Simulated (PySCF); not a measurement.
## NMR shielding calculation, with input and output: C₂H₁₀NPSi₂

System: C₂H₁₀NPSi₂, SMILES C=C[Si@@H](N)P[SiH3].
Method: GIAO PBE0/pcSseg-1 NMR shielding, non-relativistic, IEF-PCM tetrahydrofuran (PySCF 2.14.0).

The geometry comes from this level: GFN2-xTB. Figures and captions count atoms from 1; the log counts them from 0 in places.

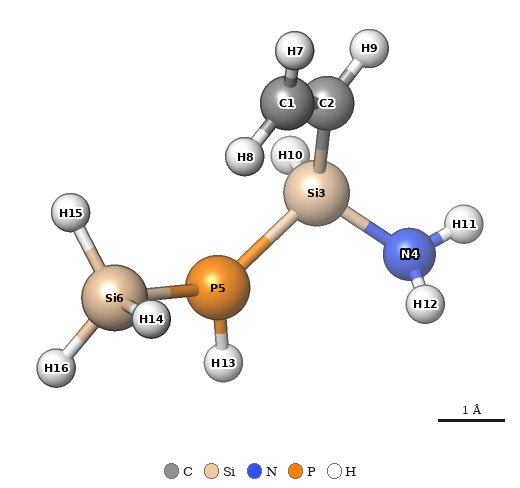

The structure as given in the input (ball-and-stick view, seen at a tilt; atoms are numbered from 1 in the order of the input).

### Results in brief

- outcome: converged
- total energy: −1056.719654 hartree
- HOMO: −5.99 eV
- LUMO: −0.45 eV
- dipole moment: 1.97 D
- isotropic shielding, C: 40.8 to 45.6 ppm
- isotropic shielding, Si: 365.5 to 431.3 ppm
- isotropic shielding, N: 242.6 ppm
- isotropic shielding, P: 683.2 ppm
- isotropic shielding, H: 25.1 to 31.6 ppm
- hardware: 1 CPU thread, shared host
- wall time: 38 s
- peak memory: 0.88 GiB

### Input file
```
{"job": {"kind": "nmr", "xc": "PBE0", "basis": "pcSseg-1", "solvent": "tetrahydrofuran", "pop": false}, "charge": 0, "multiplicity": 1}
C      1.635583     0.289656    -1.353111
C      1.765226    -0.662800    -0.445990
Si     0.448168    -1.137634     0.827166
N      0.808875    -0.823475     2.484690
P     -1.361527     0.048588     0.373412
Si    -2.208852     1.269368    -1.228690
H      2.408098     0.535342    -2.066702
H      0.726041     0.870234    -1.418010
H      2.690907    -1.225785    -0.409577
H      0.171004    -2.579229     0.758143
H      1.614112    -1.254987     2.908408
H      0.673318     0.107339     2.846533
H     -2.203767    -0.003730     1.428478
H     -1.652805     2.630124    -1.217896
H     -1.866335     0.624114    -2.496185
H     -3.648047     1.312876    -0.990669
```

The first line tells a small driver script what to run in PySCF; the rest is the geometry in Å.

Run as:
```bash
OMP_NUM_THREADS=1 python <driver script> task.json out
```

### The program's output
```
coarse grid: 14312 points
cycle   1  E = -1056.6342640469  dE =  3.869e-01  |g| = 4.796e-01  |ddm| = 3.630e+00
cycle   2  E = -1056.6154122196  dE =  1.885e-02  |g| = 5.707e-01  |ddm| = 9.094e-01
cycle   3  E = -1056.6872887075  dE = -7.188e-02  |g| = 6.250e-02  |ddm| = 5.127e-01
cycle   4  E = -1056.6880546375  dE = -7.659e-04  |g| = 2.495e-02  |ddm| = 7.710e-02
cycle   5  E = -1056.6882043226  dE = -1.497e-04  |g| = 3.061e-03  |ddm| = 2.388e-02
cycle   6  E = -1056.6882063359  dE = -2.013e-06  |g| = 1.288e-03  |ddm| = 5.046e-03
final grid: 122912 points
cycle   7  E = -1056.7196389546  dE = -2.080e-05  |g| = 7.913e-03  |ddm| = 2.202e-02
cycle   8  E = -1056.7196332047  dE =  5.750e-06  |g| = 9.480e-03  |ddm| = 1.479e-02
cycle   9  E = -1056.7196537679  dE = -2.056e-05  |g| = 8.638e-04  |ddm| = 7.853e-03
cycle  10  E = -1056.7196539244  dE = -1.564e-07  |g| = 1.949e-04  |ddm| = 8.794e-04
cycle  11  E = -1056.7196539330  dE = -8.604e-09  |g| = 4.507e-05  |ddm| = 1.962e-04
cycle  12  E = -1056.7196539333  dE = -3.436e-10  |g| = 2.251e-05  |ddm| = 5.275e-05
```

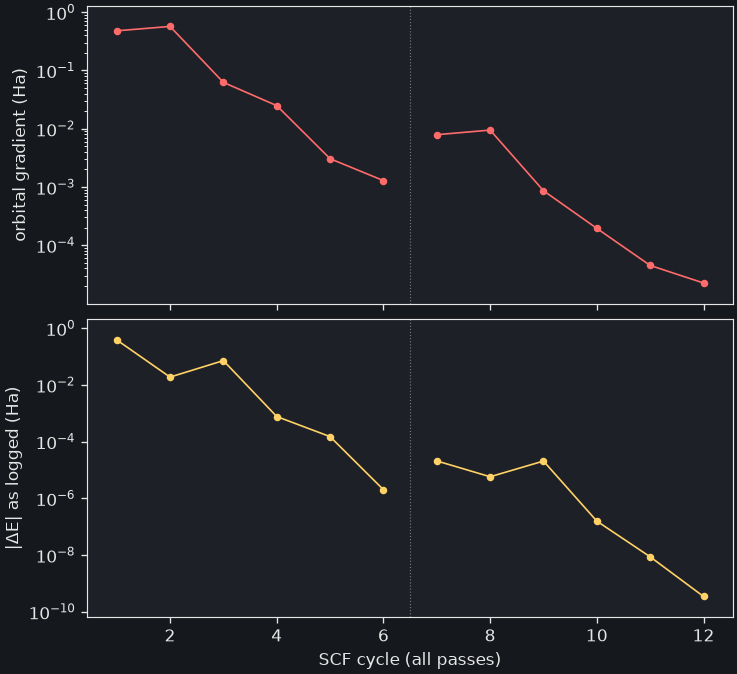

Convergence of the self-consistent field: orbital gradient and size of the energy change against the SCF cycle. The dotted line marks the change from a coarse to the final integration grid. The first 6 cycles use a coarse grid, the final grid takes over at cycle 7, and the field converges after 12 cycles in all.

```
converged SCF energy = -1056.7196539333

GIAO shielding tensors (ppm)
atom      isotropic    diamagn.    paramagn.     s11        s22        s33       span
  0 C       45.628     257.403    -211.775    -75.524     46.810    165.599    241.123
  1 C       40.789     265.123    -224.334    -75.942     28.351    169.958    245.900
  2 Si     365.541     880.362    -514.820    334.561    367.614    394.448     59.887
  3 N      242.551     319.171     -76.620    203.682    249.346    274.626     70.944
  4 P      683.208     975.484    -292.276    526.186    663.495    859.942    333.756
  5 Si     431.334     880.019    -448.685    395.685    431.288    467.030     71.344
  6 H       25.215      29.677      -4.462     23.461     24.189     27.995      4.534
  7 H       25.896      35.982     -10.086     22.886     25.008     29.794      6.908
  8 H       25.059      30.419      -5.359     23.323     24.878     26.976      3.653
  9 H       25.946      29.255      -3.309     22.377     23.928     31.534      9.158
 10 H       30.668      29.110       1.557     22.907     25.436     43.661     20.753
 11 H       30.819      32.318      -1.499     23.250     28.779     40.427     17.178
 12 H       31.625      33.554      -1.929     23.050     28.388     43.438     20.389
 13 H       26.821      29.256      -2.435     22.118     25.198     33.147     11.028
 14 H       27.000      29.414      -2.413     23.159     25.218     32.624      9.465
 15 H       26.993      28.365      -1.372     22.821     25.063     33.097     10.276
```

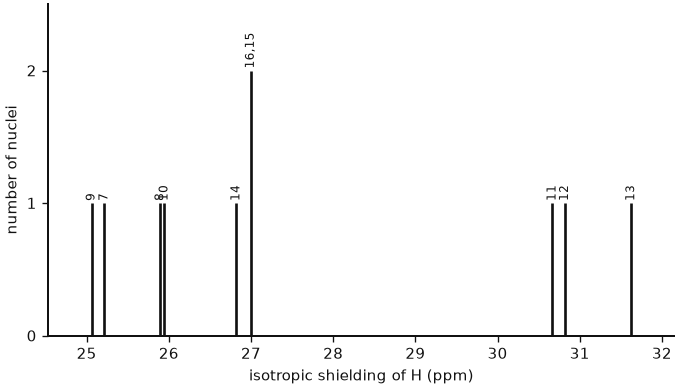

Isotropic shieldings of the hydrogen nuclei in this fixed geometry, labelled by atom number; shielding grows to the right, so chemical shift grows to the left. The least shielded is H9 (25.1 ppm), the most shielded H13 (31.6 ppm).

Hardware: one thread of Arm Neoverse N1. The machine was shared with other jobs.
